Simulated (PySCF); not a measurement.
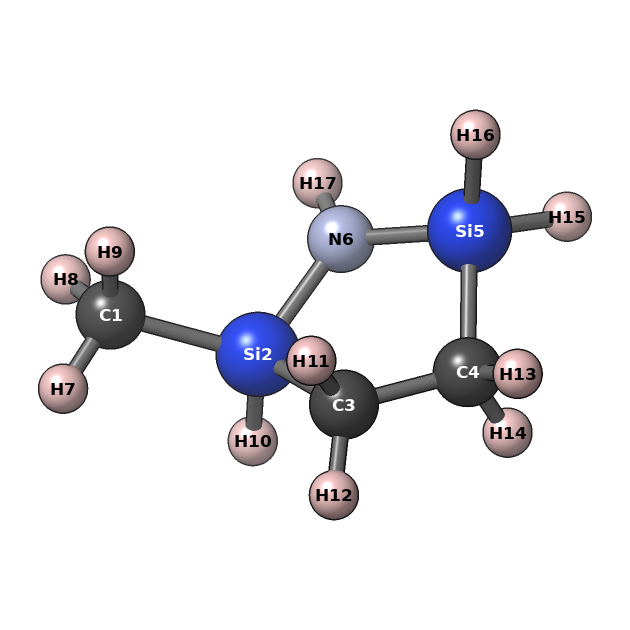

The computed structure is the end point of a PBE0-D3(BJ)/def2-SVP optimisation. No frequency run is at hand to confirm it as a minimum. Electric field gradients from the ground-state density, B3LYP/pcJ-0 (PySCF 2.14.0), non-relativistic apart from any core potentials.

Give the largest field-gradient component, the quadrupole coupling constant and the asymmetry for 14N at N6 (Q = 20.44 mb), 2H at H7 (Q = 2.86 mb), 2H at H8 (Q = 2.86 mb), 2H at H9 (Q = 2.86 mb), 2H at H10 (Q = 2.86 mb).

```
atom  V_zz (a.u.)  e²qQ/h (MHz)     η
  N6       −1.099         −5.28  0.24
  H7        0.300         0.201  0.00
  H8        0.301         0.202  0.00
  H9        0.300         0.202  0.01
 H10        0.170         0.114  0.01
```

Timing: the B3LYP/pcJ-0 indirect spin-spin coupling run behind this (17 atoms in its input) needed 50 s on one thread (processor not recorded).
